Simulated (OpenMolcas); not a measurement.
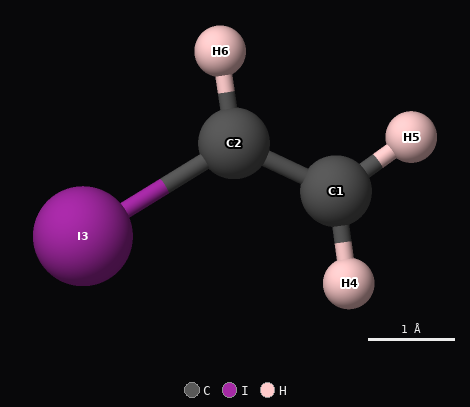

Figure 1. The structure as given in the input (ball-and-stick view, seen on its broad side; atoms are numbered from 1 in the order of the input).

Single-point calculation of C2H3I

C2H3I, computed with CASSCF/ANO-RCC-VDZP, DKH2, PCM solvent heptane (OpenMolcas 26.06).

The geometry comes from this level: PBE0-D4/def2-TZVP.

Input file:
```
>>> EXPORT MOLCAS_PRINT=2

&GATEWAY
  COORD
  6
  bohr
  C     -1.17724268     0.12980529    -0.86443632
  C      0.70462218     0.28599115     0.76428083
  I      3.48569432    -2.45993209     1.15016291
  H     -1.41498913    -1.45735679    -2.13446456
  H     -2.56169384     1.64060353    -0.95873365
  H      0.96360915     1.86087001     2.04317189
  BASIS=ANO-RCC-VDZP
  GROUP=NoSym
  RICD
  RF-INPUT
  PCM-Model
  Solvent=heptane
  End of RF-Input

&SEWARD

&RASSCF
  FILEORB=$CurrDir/step2.RasOrb
  SPIN=1
  NACTEL=4 0 0
  INACTIVE=32
  RAS2=4
  ORBLISTING=Nothing
```

Run as:
```bash
export MOLCAS_MEM=1860
pymolcas step12.inp > step12.log
```

What the program printed:
```
--- Start Module: gateway ---

                                              &GATEWAY

                       available to each process: 1.9 GB of memory, 1 thread

++    Symmetry information:
      ---------------------

                    Character Table for C1

                             E
                    a        1  x, y, xy, Rz, z, xz, Ry, yz, Rx, I
--

++    Basis set information:
      ----------------------

      Basis set label: C.ANO-RCC...3S2P1D.

      Electronic valence basis set:
      ------------------
      Associated Effective Charge   6.000000 au
      Associated Actual Charge      6.000000 au
      Nuclear Model: Point charge

      Shell  nPrim  nBasis  Cartesian Spherical Contaminant
         s      14       3        X
         p       9       2        X
         d       4       1                 X

      Basis set label: I.ANO-RCC...6S5P3D1F.

      Electronic valence basis set:
      ------------------
      Associated Effective Charge  53.000000 au
      Associated Actual Charge     53.000000 au
      Nuclear Model: Point charge

      Shell  nPrim  nBasis  Cartesian Spherical Contaminant
         s      22       6        X
         p      19       5        X
         d      13       3                 X
         f       5       1                 X

      Basis set label: H.ANO-RCC...2S1P.

      Electronic valence basis set:
      ------------------
      Associated Effective Charge   1.000000 au
      Associated Actual Charge      1.000000 au
      Nuclear Model: Point charge

      Shell  nPrim  nBasis  Cartesian Spherical Contaminant
         s       8       2        X
         p       4       1        X
--

++    Molecular structure info:
      -------------------------

                    ************************************************
                    **** Cartesian Coordinates / bohr, angstrom ****
                    ************************************************

     Center  Label                x              y              z                     x              y              z
        1      C1              -1.177243       0.129805      -0.864436             -0.622970       0.068690      -0.457440
        2      C2               0.704622       0.285991       0.764281              0.372870       0.151340       0.404440
        3      I3               3.485694      -2.459932       1.150163              1.844550      -1.301740       0.608640
        4      H4              -1.414989      -1.457357      -2.134465             -0.748780      -0.771200      -1.129510
        5      H5              -2.561694       1.640604      -0.958734             -1.355590       0.868170      -0.507340
        6      H6               0.963609       1.860870       2.043172              0.509920       0.984730       1.081200

                    ***************************************
                    *    InterNuclear Distances / bohr    *
                    ***************************************

               1 C1            2 C2            3 I3            4 H4            5 H5            6 H6
    1 C1       0.000000
    2 C2       2.493698        0.000000
    3 I3       5.701608        3.927259        0.000000
    4 H4       2.046602        3.991834        5.984199        0.000000
    5 H5       2.051367        3.933519        7.604784        3.506370        0.000000
    6 H6       4.004250        2.045209        5.082097        5.841319        4.635484        0.000000

                    *******************************************
                    *    InterNuclear Distances / angstrom    *
                    *******************************************

               1 C1            2 C2            3 I3            4 H4            5 H5            6 H6
    1 C1       0.000000
    2 C2       1.319608        0.000000
    3 I3       3.017161        2.078216        0.000000
    4 H4       1.083015        2.112388        3.166702        0.000000
    5 H5       1.085537        2.081529        4.024278        1.855491        0.000000
    6 H6       2.118958        1.082278        2.689330        3.091093        2.452993        0.000000

                    **************************************
                    *    Valence Bond Angles / degree    *
                    **************************************
                          Atom centers                 Phi
                      2 C2       1 C1       4 H4       122.79
                      2 C2       1 C1       5 H5       119.55
                      4 H4       1 C1       5 H5       117.66
                      1 C1       2 C2       6 H6       123.52

           ***************************************************************
           *              Valence Dihedral Angles / degree               *
           ***************************************************************
                    Atom centers                       Phi1     Phi2     Theta
           4 H4       1 C1       2 C2       6 H6        122.79   123.52  -180.00
           5 H5       1 C1       2 C2       6 H6        119.55   123.52    -0.00
--

            Nuclear Potential Energy            191.42656204 au

--- Stop Module: gateway /rc=_RC_ALL_IS_WELL_ ---
--- Module gateway spent 6 seconds ---

--- Start Module: seward ---

                                              &SEWARD

                       available to each process: 1.9 GB of memory, 1 thread

               SEWARD will generate:
                  Multipole Moment integrals up to order  2
                  Kinetic Energy integrals
                  Nuclear Attraction integrals (point charge)
                  One-Electron Hamiltonian integrals
                  Velocity integrals
                  Relativistic Douglas-Kroll-Hess integrals:
                    - Parametrization         : EXP
                    - DKH order of Hamiltonian: 2
                    - DKH order of Properties : 0
                         - multipole moment operators
                         - electric potential operators
                         - contact operators
                  Reaction Field integrals (PCM)
                  Orbital angular momentum around (  2.8172  -1.9823   0.9336 )
                  Velocity quadrupole around (  2.8172  -1.9823   0.9336 )
                  Atomic mean-field integrals
                  RI decomposed two-electron repulsion integrals stored Cholesky style
                   - acCD auxiliary basis
                   - CD Threshold:   1.00E-04

                   Integrals are discarded if absolute value <: 1.00E-14
                   Integral cutoff threshold is set to       <: 1.00E-16

            Nuclear Potential Energy            191.42656204 au

      Basis set specifications :
      Symmetry species         a
      Basis functions           86

--- Stop Module: seward /rc=_RC_ALL_IS_WELL_ ---
--- Module seward spent 3 seconds ---

--- Start Module: rasscf ---

                                              &RASSCF

                       available to each process: 1.9 GB of memory, 1 thread

      Header of the ONEINT file:
      --------------------------

      OrdInt status: non-squared

      Cartesian coordinates in angstrom:
      -----------------------------------------------------
      No.  Label        X            Y            Z
      -----------------------------------------------------
       1   C1        -0.62297000   0.06869000  -0.45744000
       2   C2         0.37287000   0.15134000   0.40444000
       3   I3         1.84455000  -1.30174000   0.60864000
       4   H4        -0.74878000  -0.77120000  -1.12951000
       5   H5        -1.35559000   0.86817000  -0.50734000
       6   H6         0.50992000   0.98473000   1.08120000
      -----------------------------------------------------
      Nuclear repulsion energy =  191.42656204

++    Wave function specifications:
      -----------------------------

      Number of closed shell electrons          64
      Number of electrons in active shells       4
      Max number of holes in RAS1 space          0
      Max nr of electrons in RAS3 space          0
      Number of inactive orbitals               32
      Number of active orbitals                  4
      Number of secondary orbitals              50
      Spin quantum number                      0.0
      State symmetry                             1
--

++    Orbital specifications:
      -----------------------

      Symmetry species                           1
                                                 a
      Frozen orbitals                            0
      Inactive orbitals                         32
      Active orbitals                            4
      RAS1 orbitals                              0
      RAS2 orbitals                              4
      RAS3 orbitals                              0
      Secondary orbitals                        50
      Deleted orbitals                           0
      Number of basis functions                 86
--

++    CI expansion specifications:
      ----------------------------

      Number of CSFs                            20
      Number of spin combinations               21
      Number of determinants                    36
      Number of root(s) required                 1
      Root chosen for geometry opt.              1
      CI root used                               1

      highest root included in the CI            1
      max. size of the explicit Hamiltonian     20
--

++    Optimization specifications:
      ----------------------------

      RASSCF algorithm: LK RI/DF
      Maximum number of macro iterations       200
      Maximum number of SX iterations          100
      Threshold for RASSCF energy            1.000E-08
      Threshold for max MO rotation          1.000E-01
      Threshold for max BLB element          1.000E-04
      Level shift parameter                  5.000E-01
      Make Quasi-Newton update

      Polarizable Continuum Model (PCM) activated
      Solvent: heptane
      Version: Dielectric
      Average area for surface element on the cavity boundary: 0.4000 angstrom^2
      Minimum radius for added spheres: 0.2000 angstrom
      Calculation type: equilibrium

      Reaction field from state:            1
--

      The MO-coefficients are taken from the file:
      step2.RasOrb
      Title: RASSCF average (pseudo-natural) orbitals

      Total molecular charge    0.00

      ************************************************************************************************************************
      *                                            Wave function control section                                             *
      ************************************************************************************************************************

                                         RASSCF iterations: Energy and convergence statistics
                                         ----------------------------------------------------

          iter iter root      energy       change     param      element    value   shift minimum  type update hh:mm:ss
 Nr of preliminary CI iterations:   1
      Total energies have been shifted. Add                -7000.00 au
        1   1    5    1  -188.38500261    0.00E+00   2.26E-03   31  38 1 -2.85E-03*  0.04   0.00    SX    NO    0:00:01
        2   1    5    1  -188.38503922   -3.66E-05* -7.70E-04   31  38 1 -9.73E-04*  0.05   0.00    SX    NO    0:00:01
        3   1    5    1  -188.38504400   -4.78E-06* -4.19E-04   31  38 1 -5.29E-04*  0.05   0.00    SX    NO    0:00:01
        4   1    4    1  -188.38504501   -1.01E-06* -1.75E-04   31  38 1 -2.20E-04*  0.05   0.00    SX    NO    0:00:01
        5   1    4    1  -188.38504528   -2.65E-07* -1.38E-04   31  38 1 -1.45E-04*  0.05   1.79    LS   YES    0:00:01
        6   1    4    1  -188.38504534   -6.00E-08* -1.19E-04   22  75 1  2.10E-04*  0.05   0.95    QN   YES    0:00:01
        7   1    4    1  -188.38504538   -4.40E-08*  2.94E-05   22  75 1 -6.66E-05   0.05   0.78    QN   YES    0:00:01
        8   1    4    1  -188.38504539   -6.81E-09  -2.64E-05   29  55 1 -8.60E-06   0.05   1.11    QN   YES    0:00:01
      Convergence after  8 iterations
        9   1    4    1  -188.38504539   -4.72E-10  -2.64E-05   32  40 1  6.38E-06   0.05   1.11    QN   YES    0:00:01

      ************************************************************************************************************************
                                                      Wave function printout:
                       occupation of active orbitals, and spin coupling of open shells (u,d: Spin up or down)
      ************************************************************************************************************************

      Note: transformation to natural orbitals
      has been made, which may change the order of the CSFs.

      printout of CI-coefficients larger than  0.05 for root  1
      energy=   -7188.385045
      conf/sym  1111     Coeff  Weight
             1  2200  -0.99432 0.98867
            15  uudd   0.07107 0.00505

      Natural orbitals and occupation numbers for root  1
      sym 1:   1.988365   1.988888   0.011381   0.011366

      ************************************************************************************************************************
      *                                                    Final results                                                     *
      ************************************************************************************************************************

++    Final optimization conditions:
      ------------------------------

      Average CI energy                           -7188.38504539
      RASSCF energy for state  1                  -7188.38504539
      Super-CI energy                                -0.00000000
      RASSCF energy change                           -0.00000000
      Max change in MO coefficients              -2.660E-05
      Max non-diagonal density matrix element    -2.640E-05
      Maximum BLB matrix element                  6.379E-06
      (orbital pair  32,  40 in symmetry   1)
      Norm of electronic gradient            1.705E-05
--

      Final state energy(ies):
      ------------------------

::    RASSCF root number  1 Total energy:  -7188.38504539
      Von Neumann Entropy (Root   1) =  0.10119

      Mulliken population analysis for root number:  1
      -----------------------------------------------

++    Molecular charges:
      ------------------

      Mulliken charges per centre
      ---------------------------

                C1      C2      I3      H4      H5      H6
      Total    5.7699  6.0941 52.9928  1.0597  1.0574  1.0262

      N-E      0.2301 -0.0941  0.0072 -0.0597 -0.0574 -0.0262

      Total electronic charge=   68.000000

      Total            charge=   -0.000000
--

      Expectation values of various properties for root number:  1
      -----------------------------------------------------------

++    Molecular properties:
      ---------------------

      Charge (e):
                      =   -0.0000
      Dipole Moment (debye):
      Origin of the operator (angstrom)=    1.4908   -1.0490    0.4940
                   X= -1.3106E+00               Y=  1.0438E+00               Z= -3.5173E-01           Total=  1.7120E+00
      Quadrupole Moment (debye*angstrom):
      Origin of the operator (angstrom)=    1.4908   -1.0490    0.4940
                  XX= -3.7675E+01              XY= -3.4750E+00              XZ=  2.3544E+00              YY= -3.8204E+01
                  YZ=  7.8472E-01              ZZ= -4.1063E+01
      In traceless form (debye*angstrom)
                  XX=  1.9587E+00              XY= -5.2125E+00              XZ=  3.5315E+00              YY=  1.1649E+00
                  YZ=  1.1771E+00              ZZ= -3.1235E+00
--

      LoProp population analysis for root number:  1
      -----------------------------------------------

++    LoProp analysis:
      ----------------

++    Static properties:
      ------------------

      LoProp Charges per center

                   C1       C2       I3       H4       H5       H6
      Nuclear      6.0000   6.0000  53.0000   1.0000   1.0000   1.0000
      Electronic  -6.1960  -6.2073 -52.9734  -0.8789  -0.8771  -0.8673

      Total       -0.1960  -0.2073   0.0266   0.1211   0.1229   0.1327
--

      Natural Bond Order analysis for root number:  1

++    Natural Bond Order analysis
      ---------------------------
      Based on LoProp computed density
      -------------------------------------------------------------------------------------
      Atom A       Atom B       Bond Order
        C1           C2             0.776
      -------------------------------------------------------------------------------------
      NBO located      1.553 electrons involved in    1 bonds.
      NBO located      0.998 non-bonded electrons on atom C1
      NBO located      0.999 non-bonded electrons on atom C2
      NBO located      0.980 non-bonded electrons on atom I3
      NBO located      0.998 non-bonded electrons on atom I3
      NBO located      0.999 non-bonded electrons on atom I3
      NBO located      0.999 non-bonded electrons on atom I3
      NBO located      1.000 non-bonded electrons on atom I3
      NBO located      1.000 non-bonded electrons on atom I3
      NBO located      1.000 non-bonded electrons on atom I3
      NBO located      1.000 non-bonded electrons on atom I3
      NBO located      1.000 non-bonded electrons on atom I3
      NBO located      1.000 non-bonded electrons on atom I3
      NBO located      1.000 non-bonded electrons on atom I3
      NBO located      1.000 non-bonded electrons on atom I3
      NBO located      1.000 non-bonded electrons on atom I3
      NBO located      1.000 non-bonded electrons on atom I3
      NBO located      1.000 non-bonded electrons on atom I3
      NBO located      1.000 non-bonded electrons on atom I3
      NBO located      1.000 non-bonded electrons on atom I3
      NBO located      1.000 non-bonded electrons on atom I3
      NBO located      1.000 non-bonded electrons on atom I3
      NBO located      1.000 non-bonded electrons on atom I3
      NBO located      1.000 non-bonded electrons on atom I3
      NBO located      1.000 non-bonded electrons on atom I3
      NBO located      1.000 non-bonded electrons on atom I3
      NBO located      1.000 non-bonded electrons on atom I3
      The remaining    8.400 electrons are to be considered as diffuse
--

--

      Average orbitals are written to the RASORB file
      Natural orbitals for root   1 are written to the RASORB.1 file
      Spin density orbitals for root   1 are written to the SPDORB.1 file

--- Stop Module: rasscf /rc=_RC_ALL_IS_WELL_ ---
--- Module rasscf spent 15 seconds ---

.##################.
.# Happy landing! #.
.##################.

    Timing: Wall=25.68 User=24.27 System=1.33
```

Key numbers:

```tsv
quantity	value
outcome	converged
total energy	−7188.385045 hartree
CASSCF energy	−7188.385045 hartree
basis functions	86
hardware	1 thread of Arm Neoverse V1, 24 GiB of memory available, shared host
wall time	26 s
peak memory	0.37 GiB
```
